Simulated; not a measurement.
# From PBEsol to G0W0: GeH (hydrogen-terminated (001) film, symmetric dihydride, 4 layers)

Wanted: the gap of GeH (hydrogen-terminated (001) film, symmetric dihydride, 4 layers) with a many-body correction, and the time that it takes.

Method: PBEsol, then G0W0 on it, plane waves, PAW.

### Step 1. The structure

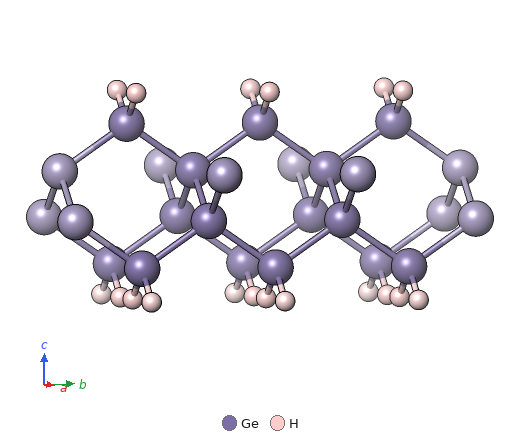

The starting structure, seen from the side, with the c axis up (germanium purple, hydrogen pink). 1×2×1 cells are drawn. Some periodic images of atoms are drawn too.

The cell holds 8 atoms: 4 Ge and 4 H. Cell: a = 4.001 Å, b = 4.001 Å, c = 35.300 Å, α = 90.0°, β = 90.0°, γ = 90.0°. It derives from Ge. Vacuum lies along c.

Coordinates:

```cif
data_structure
_symmetry_space_group_name_H-M 'P 1'
_symmetry_Int_Tables_number 1
_cell_length_a 4.0008
_cell_length_b 4.0008
_cell_length_c 35.3000
_cell_angle_alpha 90.000
_cell_angle_beta 90.000
_cell_angle_gamma 90.000
_cell_volume 565.03
loop_
_atom_site_label
_atom_site_type_symbol
_atom_site_fract_x
_atom_site_fract_y
_atom_site_fract_z
_atom_site_occupancy
Ge1 Ge 0.00000 0.00000 0.44103 1
Ge2 Ge 0.00000 0.50000 0.48007 1
Ge3 Ge 0.50000 0.50000 0.51993 1
Ge4 Ge 0.50000 0.00000 0.55897 1
H5 H 0.30430 0.00000 0.41452 1
H6 H 0.69570 0.00000 0.41452 1
H7 H 0.19570 0.00000 0.58548 1
H8 H 0.80430 0.00000 0.58548 1
```

The structure was relaxed with PBEsol (ions only). The runs that relaxed it are not among those shown. The Coulomb interaction is cut off across the vacuum.

The logs state that the PAW files were generated under PBE.

### Step 2. Bands along the symmetry lines

Levels along a band path and on the mesh show where this functional puts the band edges.

This step: DFT, PBEsol, plane waves, PAW; PAW set soft_1.

The input, input.yaml:

```yaml
crystal:
  lattice:
    - [4.000810168, 0.0, 0.0]
    - [0.0, 4.000810168, 0.0]
    - [0.0, 0.0, 35.3]
  atoms:
    - { symbol: Ge, position: [0.0, 0.0, 0.4410317727] }
    - { symbol: Ge, position: [1.0, 0.5, 0.4800650384] }
    - { symbol: Ge, position: [0.5, 0.5, 0.5199349616] }
    - { symbol: Ge, position: [0.5, 1.0, 0.5589682273] }
    - { symbol: H, position: [0.3043042595, 1.0, 0.4145219567] }
    - { symbol: H, position: [0.6956957405, 1.0, 0.4145219567] }
    - { symbol: H, position: [0.1956957405, 1.0, 0.5854780433] }
    - { symbol: H, position: [0.8043042595, 0.0, 0.5854780433] }
  periodic: [true, true, false]
kpoints:
  mp_grid: { grid: [6, 6, 1] }
  band_path:
    path: [[0, 0, 0], [0.5, 0, 0], [0.5, 0.5, 0], [0, 0.5, 0], [0, 0, 0]]
    npoints: 10
hamiltonian:
  xc: pbesol
  pseudopotentials: { kind: paw, paw: { folder: soft_1 }, xc_functional: pbe }
scf:
  occupations: { method: fermi_dirac, width: 0.02 }
  n_extra_bands: 6
output:
  eigenvalues: true
  write_density: true
  write_potential: true
  elf: true
  volumetric_format: npy
```

Command:

```bash
$ dft run input.yaml --threads 3 --pin off --max-ram 92160MiB --backend cuda --events-out ev --progress --plain --runs-dir out --devices 1 --max-vram 13GiB
```

Numbers of over 12 decimals in the logs are rounded to 6 here.

Log:

```text
scf.n_extra_bands = 6 over 30 filled bands (N_el = 60.0): the run solves 36 bands
GPUs: using 1 of 1 available (devices: 1).
Engine: dft, x86_64-unknown-linux-gnu
Pseudopotentials: kind: paw
Pseudopotential: Ge, paw, valence charge 14, recommended cutoff 420 eV (normal), soft_1/Ge.paw
Pseudopotential: H, paw, valence charge 1, recommended cutoff 420 eV (normal), soft_1/H.paw
Functional definition: PBEsol
  exchange = pbesol_x
  correlation = pbesol_c
device memory: the entry about to start is reckoned to put 6.2 GiB on a device that reports 59.8 GiB free (of which the cap on the GPU budget leaves the run 13.0 GiB)
GPU FFT provider: cuFFT
GPU libraries: cuBLAS 13.8.2, cuFFT 12.4.0, cuSOLVER 12.3.4
Crystal: 8 atoms, lattice volume = 565.029 Å³
Basis set: ecut = 420 eV, 11037 PW (Γ)
Bands: 36, of which v1, the nominal top of the filled ones, is band 30 counted from 1 (29 counted from 0)
Symmetry: 8 space group operations
Space group: Pmma (ITA 51), of the structure as read, at distance tolerance 8.3e-5 Å
k-points: 16 of 36
Non-local potential: Ge, projectors of the file, l = 0: 2, l = 1: 2, l = 2: 3, l = 3: 1
Non-local potential: H, projectors of the file, l = 0: 2, l = 1: 1
PAW form: soft (Blöchl's): semilocal exchange-correlation on the pseudo side does not see the compensation charge
PAW frozen core: Ge, regenerated for the run's functional, and the local potential with it (the file was generated under x = pbe(κ = 0.804, μ = 0.219515), c = pbe(β = 0.066725))
PAW one-centre angular grid: Ge, 590 points (default); XC on 64 Gauss nodes
PAW one-centre angular grid: H, 110 points (default); XC on 64 Gauss nodes
Initial density: superposition of atomic densities (neutral atoms: chi_scale 0, normalization atom)
Initial wavefunctions: pseudopotential atomic-orbital guess
GPU buffer pool allocated for 174960 grid points (all kernels)
GPU transforms: local potential and band sums: pruned to the plane-wave sphere, on 27×27×240
Functional: x = pbesol(κ = 0.804, μ = 0.123457), c = pbesol(β = 0.046)
SCF iter   1: F=—  HF=-17076.308138 eV  |F-HF|=—  |Δ(HF+E_count)|=         —  Δρ=2.63e-2  dr2=3.35e0  ethr=3.10e-3  ⟨swp⟩=11.9  Hψ=3061  notcnv=0
preconditioner: auto → Resta (q_TF=auto, 1.877 Å⁻¹)  ε∞=1.3  [insulator: Δε(μ)=1.919 eV  Ē_g=21.502 eV  σ=0.020 eV  W_gap=1.00  n_scr=64 (ndim 8)  ℏωp=12.1 eV  f_vac=0.746  D(μ)=0.00/eV (n_scr^D=0)  ε∞_Penn≈1.3  vacuum switching on, ρ_ref=3.4e-2 e/Å³]
SCF iter   2: F=—  HF=-17075.468906 eV  |F-HF|=—  |Δ(HF+E_count)|=   8.39e-1  Δρ=1.07e-2  dr2=6.28e-1  ethr=3.10e-3  ⟨swp⟩=3.0  Hψ=955  notcnv=0  defer=27
SCF iter   3: F=—  HF=-17075.391381 eV  |F-HF|=—  |Δ(HF+E_count)|=   7.75e-2  Δρ=3.52e-3  dr2=3.54e-1  ethr=1.05e-3  ⟨swp⟩=4.5  Hψ=957  notcnv=0  defer=28
SCF iter   4: F=—  HF=-17075.307955 eV  |F-HF|=—  |Δ(HF+E_count)|=   8.34e-2  Δρ=1.00e-3  dr2=2.86e-3  ethr=5.90e-4  ⟨swp⟩=3.8  Hψ=948  notcnv=0  defer=27
SCF iter   5: F=—  HF=-17075.307882 eV  |F-HF|=—  |Δ(HF+E_count)|=   7.29e-5  Δρ=2.00e-4  dr2=1.78e-4  ethr=4.77e-6  ⟨swp⟩=3.7  Hψ=1189  notcnv=0  defer=26
SCF iter   6: F=—  HF=-17075.307929 eV  |F-HF|=—  |Δ(HF+E_count)|=   4.78e-5  Δρ=3.89e-5  dr2=6.41e-6  ethr=2.96e-7  ⟨swp⟩=2.1  Hψ=1031  notcnv=0  defer=26
SCF iter   7: F=—  HF=-17075.308104 eV  |F-HF|=—  |Δ(HF+E_count)|=   1.74e-4  Δρ=1.26e-5  dr2=5.84e-7  ethr=1.07e-8  ⟨swp⟩=2.9  Hψ=1140  notcnv=0  defer=26
SCF iter   8: F=-17075.308104 eV  HF=-17075.308104 eV  |F-HF|=1.12e-8  |Δ(HF+E_count)|=   3.50e-7  Δρ=3.18e-6  dr2=4.17e-8  ethr=1.67e-10  ⟨swp⟩=14.6  Hψ=2822  notcnv=0
SCF 1 converged in 8 iterations: F = -17075.308104 eV  dr2 = 4.17e-8
  greatest PAW one-centre occupation: 0.998 electrons in one spin orbital (limit 2), on the Ge atom at site 3 (counted from 0), in its partial waves of l = 2
device memory: the entry about to start is reckoned to put 4.3 GiB on a device that reports 60.0 GiB free (of which the cap on the GPU budget leaves the run 13.0 GiB)
NSCF: frozen V_eff on 41 k-points
WARN: The output density's exchange-correlation potential varies sharply where the density is thin. Do not read a vacuum level from v_tot or v_xc, or from such a field of the output density. On a cell that repeats whose density bears no net charge and no dipole along the vacuum's axis use v_es (v_loc + v_h of the components); under efield.dipole_correction with no amplitude use v_es + v_field, which holds any externa [...]
SCF converged after 8 iterations
Free energy (F): -17075.308104 eV
Harris-Foulkes:  -17075.308104 eV  (|F-HF|=1.12e-8)
Internal energy: -17075.308104 eV  (E = F + TS)
E sigma→0 (E₀):  -17075.308104 eV
Fermi energy:    -4.115301 eV
--- Per-component energies (eV) ---
  E_band       = -1343.303173
  E_kinetic    = 424.682784
  E_local      = -148434.597817  (includes V_loc(G=0)·N_el)
  E_nonlocal   = 883.436222
  E_hartree    = 73631.886192
  E_xc         = -318.191501
  E_vxc        = -304.685773  (∫ρ·V_xc dr)
  E_paw        = -7895.337474  (= ΣΔE_a)
  E_vpaw       = -1175.911239  (= ΣTr[D̂ρ^β])
  E_aug_tail   = -0.003657  (compensation charges beyond the density's cutoff)
  E_ewald      = 64629.145395
  E_core_change = 3.671751  (= ΣΔE_core)
  E_smearing   = -0.000000  (= −TS)
  E_closure    = -0.000000  (closes the sum)
  Σ components = -17075.308104   (vs F -17075.308104, Δ=0.00e0)
--- Band table (eV; the first three rows and the last of 16) ---
  k-point 0: bands = [... 26 lower, -6.6281, -6.5425, -5.0808, -5.0699, -3.1786, -3.0232, -2.7931, -0.7618 (-0.7618°), ... 2 higher]
  k-point 1: bands = [... 26 lower, -6.5865, -6.4833, -6.2097, -5.1309, -2.9559, -1.7910, -1.4367 (-1.4367°), -1.2561 (-1.2561°), ... 2 higher]
  k-point 2: bands = [... 26 lower, -6.7070, -6.5037, -6.4379, -5.3433, -2.9699, -2.3133, -0.9269 (-0.9269°), -0.2062 (-0.2062°), ... 2 higher]
  k-point 15: bands = [... 26 lower, -7.5359, -7.5359, -7.4758, -7.4758, -2.1141, -2.1141, -1.8951, -1.8951, ... 2 higher]
  ° read free of the cell's end (the report's vacuum.weakly_bound_levels)
```

Elapsed: 19 s, on 1 × NVIDIA H100 80GB HBM3 (shared by 6 runs) with 3 threads of AMD EPYC 7R13 (Zen 3), shared host; peak memory 1.1 GiB; 13 s of CPU time.

Numbers from this step:

```yaml
filled_bands: 30
gap: 1.891 eV
valence_top_at: Γ
conduction_bottom_at: Γ
least_direct_gap: 1.891 eV
cell_height: 35.30 Å
thickness_between_outer_atoms: 6.035 Å
ionisation_potential_top_face: 5.070 eV
electron_affinity_top_face: 3.179 eV
```

Over mesh and path the gap is 1.891 eV, direct, at k = Γ. The program's warnings for this run: xc potential rough in thin density.

Electronic bands along the path, in eV, zero at the top of the highest nominally filled band:

```csv
point,band 27,band 28,band 29,band 30,band 31,band 32,band 33,band 34
Γ,-1.56,-1.47,-0.01,0.00,1.89,2.05,2.28,4.31
X,-1.52,-1.52,-0.44,-0.44,2.34,2.34,4.19,4.19
S,-2.47,-2.47,-2.41,-2.41,2.96,2.96,3.17,3.17
Y,-1.69,-1.34,-1.29,-0.49,1.95,2.76,4.33,5.03
Γ,-1.56,-1.47,-0.01,0.00,1.89,2.05,2.28,4.31
```

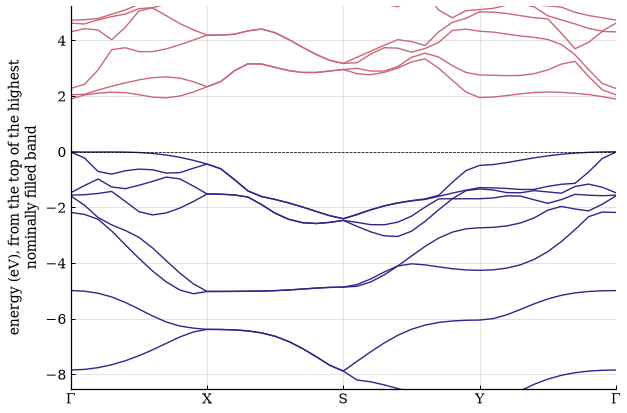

Electronic bands along the path; lines of filled and empty bands in two colours.

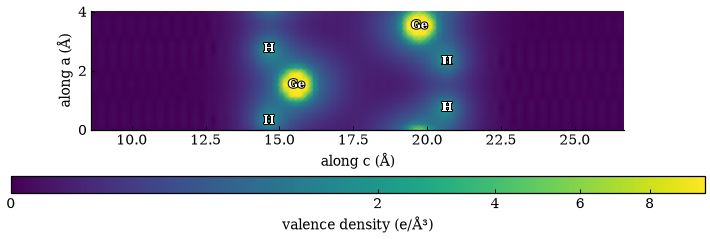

Valence density in the ca plane at fractional y = 0.000, with atoms of Ge and H within 0.2 Å of it. It is the smooth field of the valence electrons, not physical close to the nuclei. The map starts off the cell's origin, so that atoms lie inside it. The colour scale is stretched toward low values. The far vacuum is left out of the map.

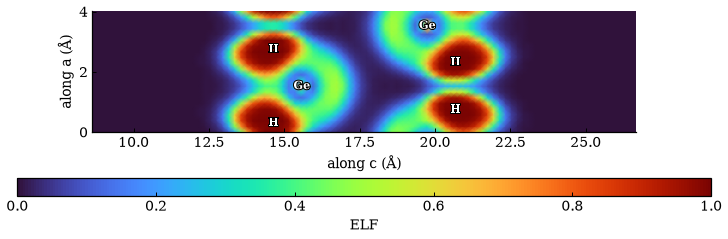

ELF in the ca plane at fractional y = 0.000, with atoms of Ge and H within 0.2 Å of it. It is the smooth field of the valence electrons, not physical close to the nuclei. The map starts off the cell's origin, so that atoms lie inside it. The far vacuum is left out of the map.

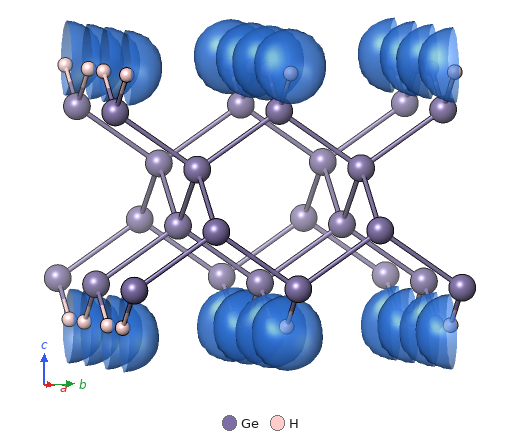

Surface of ELF = 0.85. 2×2×1 cells are drawn.

### Step 3. G0W0 on the 4×4×1 mesh

G0W0 replaces the xc potential by a self-energy built once from the orbitals of the start. Levels are corrected in the window of bands that the input names, at points of the mesh.

This step: G0W0 on PBEsol, plane waves, PAW; PAW set soft_1.

input.yaml, the sections that differ from step 2:

```yaml
kpoints:
  mp_grid: { grid: [4, 4, 1] }
scf:
  occupations: { method: fixed }
  convergence: { dr2_threshold: 1.0e-10 }
gw:
  n_empty_bands: 833
  ecut_chi: 75.0
  qp_bands: [v2, c2]
  qp_kpoints: band_edges
  screening: { model: contour_deformation }
# crystal, hamiltonian: as in step 2
# output: removed
```

Log:

```text
GPUs: using 1 of 1 available (devices: 1).
[...]
GPU FFT provider: cuFFT
GPU libraries: cuBLAS 13.8.2, cuFFT 12.4.0, cuSOLVER 12.3.4
Crystal: 8 atoms, lattice volume = 565.029 Å³
Basis set: ecut = 420 eV, 11037 PW (Γ)
Bands: 38, of which v1, the nominal top of the filled ones, is band 30 counted from 1 (29 counted from 0)
Symmetry: 8 space group operations
[...]
k-points: 9 of 16
[...]
GPU buffer pool allocated for 174960 grid points (all kernels)
[...]
SCF iter   1: F=—  HF=-17076.184374 eV  |F-HF|=—  |Δ(HF+E_count)|=         —  Δρ=2.65e-2  dr2=3.41e0  ethr=3.10e-3  ⟨swp⟩=5.6  Hψ=1294  notcnv=0  defer=50
[...]
SCF iter  11: F=-17075.171854 eV  HF=-17075.171854 eV  |F-HF|=4.37e-11  |Δ(HF+E_count)|=  1.75e-10  Δρ=3.79e-8  dr2=8.00e-12  ethr=1.00e-12  ⟨swp⟩=17.1  Hψ=1894  notcnv=0
SCF 1 converged in 11 iterations: F = -17075.171854 eV  dr2 = 8.00e-12
[...]
NSCF: frozen V_eff on 9 k-points
the band table was solved once the SCF had ended and its energy, with any forces and stress, was formed, with the checks that follow a solve (1685 applications of the Hamiltonian). They found nothing against the state; the energy, forces and stress were not computed again (output.eigenvalues in the input reference)
[...]
G₀W₀ screening: q 1/9
[... further progress lines ...]
SCF converged after 11 iterations
Free energy (F): -17075.171854 eV
[...]
Internal energy: -17075.171854 eV  (E = F + TS)
E sigma→0 (E₀):  -17075.171854 eV
Fermi energy:    -5.042300 eV
[...]
--- Band table (eV; the first three rows and the last of 9) ---
  k-point 0: bands = [... 26 lower, -6.6004, -6.5206, -5.0533, -5.0423, -3.1557, -3.0011, -2.7698, -0.7422 (-0.7421°), ... 4 higher]
  k-point 1: bands = [... 26 lower, -6.8983, -6.4930, -6.2906, -5.1880, -2.8969, -2.1078, -1.0132 (-1.0132°), -0.2814 (-0.2815°), ... 4 higher]
  k-point 2: bands = [... 26 lower, -6.7329, -6.3852, -6.3384, -5.5266, -3.0963, -2.2902, -0.7180, -0.0187, ... 4 higher]
  k-point 8: bands = [... 26 lower, -7.5137, -7.5137, -7.4491, -7.4491, -2.0937, -2.0937, -1.8706, -1.8706, ... 4 higher]
  ° read free of the cell's end (the report's vacuum.weakly_bound_levels)
--- G₀W₀: contour deformation, 6 samples at zero and on the imaginary axis and 1 off it, 16 q-points, 833 empty bands' worth ---
  eigenvalues of the whole cell's RPA ε∞ on this k-mesh (on a slab, of 1 + 4πα/V) = 1.1741, 4.0135, 4.3845; static W/v taken at q = 0 is 0.446442
  bands read: the sum over 863 bands ends inside a degenerate multiplet in 3 slots, whose members it reads at an even weight; the widest, k=6: bands 863 to 864 (counted from 1) at 1/2 each
  gw.qp_kpoints: band_edges: 6 of 9 stored k-points solved, in 1 pass; an edge of the gap read off the rows below is read off those points alone
    valence top: of the k-points left out ik 4 came nearest to being solved in a further pass, in band 30 (counted from 1, as in the quasiparticle table): it holds the edge there only if its correction is more favourable than any solved in that band by at least 0.909 eV; those differ by 0.145 eV
    conduction bottom: of the k-points left out ik 7 came nearest to being solved in a further pass, in band 31 (counted from 1, as in the quasiparticle table): it holds the edge there only if its correction is more favourable than any solved in that band by at least 0.946 eV; those differ by 0.327 eV
    ik  band        ε_KS         Σx   Σc(E_QP)       V_xc       Z   E_QP_lin       E_QP  E_QP is
     0    29     -5.0533   -15.2549     1.0573   -13.7112  0.7397    -5.5468    -5.5397  root
     0    30     -5.0423   -16.1010     1.4771   -13.9906  0.7371    -5.6881    -5.6756  root
     0    31     -3.1557    -9.4239    -3.5271   -13.6231  0.7517    -2.4696    -2.4837  root
     0    32     -3.0011    -7.4554    -3.4847   -11.3244  0.7507    -2.6124    -2.6167  root
     1    29     -6.2906   -14.8896     1.4201   -12.9394  0.7286    -6.8299    -6.8206  root
     1    30     -5.1880   -16.0016     1.4418   -13.9566  0.7365    -5.8025    -5.7911  root
     1    31     -2.8969    -8.7052    -3.6757   -12.9375  0.7472    -2.3308    -2.3404  root
     1    32     -2.1078    -6.8281    -3.4838   -10.7938  0.7575    -1.6187    -1.6259  root
     2    29     -6.3384   -16.9633     2.4342   -13.6264  0.7191    -7.2738    -7.2411  root
     2    30     -5.5266   -15.4183     1.2445   -13.6816  0.7365    -6.0260    -6.0188  root
     2    31     -3.0963    -8.4652    -3.5533   -12.5621  0.7525    -2.5438    -2.5528  root
     2    32     -2.2902    -8.0819    -3.5758   -12.2473  0.7491    -1.6896    -1.7006  root
     3    29     -5.6713   -15.5574     1.4566   -13.4924  0.7348    -6.2914    -6.2796  root
     3    30     -5.0687   -15.4393     1.0925   -13.8588  0.7391    -5.5637    -5.5566  root
     3    31     -2.9962    -8.2118    -3.4520   -12.1245  0.7499    -2.5292    -2.5355  root
     3    32     -2.4662    -8.9017    -3.5824   -13.0687  0.7471    -1.8706    -1.8817  root
     6    29     -5.4831   -15.5112     1.2663   -13.7271  0.7350    -6.0093    -6.0009  root
     6    30     -5.4831   -15.5112     1.2663   -13.7271  0.7350    -6.0093    -6.0009  root
     6    31     -2.7121    -8.8866    -3.5140   -12.9471  0.7474    -2.1564    -2.1656  root
     6    32     -2.7121    -8.8866    -3.5140   -12.9471  0.7474    -2.1564    -2.1656  root
     8    29     -7.4491   -14.7017     1.8638   -12.2741  0.7126    -8.0255    -8.0129  root
     8    30     -7.4491   -14.7017     1.8638   -12.2741  0.7126    -8.0255    -8.0129  root
     8    31     -2.0937    -6.5051    -3.5364   -10.3866  0.7501    -1.7450    -1.7486  root
     8    32     -2.0937    -6.5051    -3.5364   -10.3866  0.7501    -1.7450    -1.7486  root
```

Run time: 40 s. Hardware: 1 × NVIDIA H100 80GB HBM3 (shared by 6 runs) with 3 threads; peak memory 3.6 GiB; 67 s of CPU time.

This step gave:

| Item | Value |
| --- | --- |
| bands summed | 863 |
| plane waves in the screening matrix | 797 |
| q-points in the mesh | 16 |
| G0W0 gap over the corrected points | 2.923 eV |
| k of the valence top | 0, 0, 0 |
| k of the conduction bottom | 0, 0, 0 |
| starting gap on the mesh | 1.887 eV |
| Z at the valence top | 0.7397 |
| Z at the conduction bottom | 0.7507 |
| least direct G0W0 gap over the corrected points | 2.923 eV |

Over 6 of 9 irreducible mesh points the G0W0 gap is 2.923 eV, direct, at k = Γ. The PBEsol gap of this run on the mesh is 1.887 eV. Other states bound it: the two that bound the G0W0 gap lie 2.052 eV apart in PBEsol, so state for state the correction is 2.923 − 2.052 = +0.871 eV, while gap against gap it is 2.923 − 1.887 = +1.036 eV. The start of this run differs from the step before in mesh (6×6×1 and 4×4×1).

Labels follow the order of the start: v1 is the top filled band, c1 the lowest empty one; levels that stay degenerate share a row, the window can cut a multiplet, doubted levels are not marked in this list, bands outside the window were not corrected, and the list may be a part of the corrected levels. Levels before and after the correction, in eV, zero at the valence-band top of each column:

```csv
,conduction bottom,valence top
Kohn-Sham,1.89,0.00
G0W0,2.92,0.00
```

```csv
,level,occupation,energy (eV)
Kohn-Sham,Γ v2,2,-0.011
Kohn-Sham,Γ v1,2,0.000
Kohn-Sham,Γ c1,0,1.887
Kohn-Sham,Γ c2,0,2.041
G0W0,Γ v2,2,0.000
G0W0,Γ v1,2,-0.136
G0W0,Γ c1,0,3.056
G0W0,Γ c2,0,2.923
```

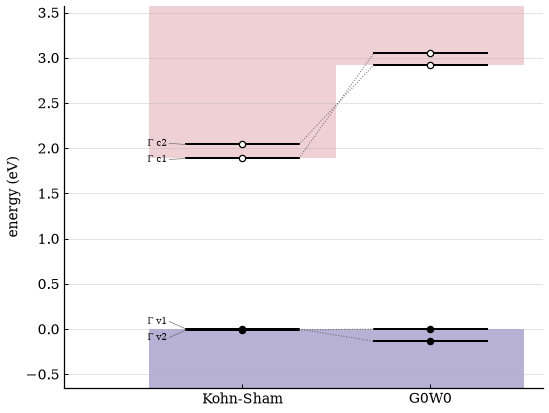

Levels before and after the correction. Shaded: valence and conduction bands. Filled marks are occupied levels, open marks empty ones.

The parts of the quasiparticle energy for the two states that bound the G0W0 gap, in eV on the run's own scale (QP = start + Σx + Σc − Vxc, with Σc at the quasiparticle energy):

```csv
edge,k,band,start,Σx,Σc,Vxc,Z,QP
valence top,Γ,29,−5.053,−15.255,1.057,−13.711,0.740,−5.540
conduction bottom,Γ,32,−3.001,−7.455,−3.485,−11.324,0.751,−2.617
```

(Continued in part 2 of 2.)

[Paths, hosts, dates, memory and timing lines, banners, echoed tables and standing remarks are left out of the program output.]

[Logs are printed without paths, hosts, clocks, repeated set-up lines and the standing remarks that a program may print on its own settings, such as how far it seeks lower states.]

[Runs of the session that timed out or met a known fault of the program may be left out.]

[Cells called generated may have been cut or substituted from an entry of the Crystallography Open Database or the Materials Project.]

[Hosts, paths, dates, database ids (printed as entryN), source tags and the programs' standing remarks are cut or masked in the printed files.]
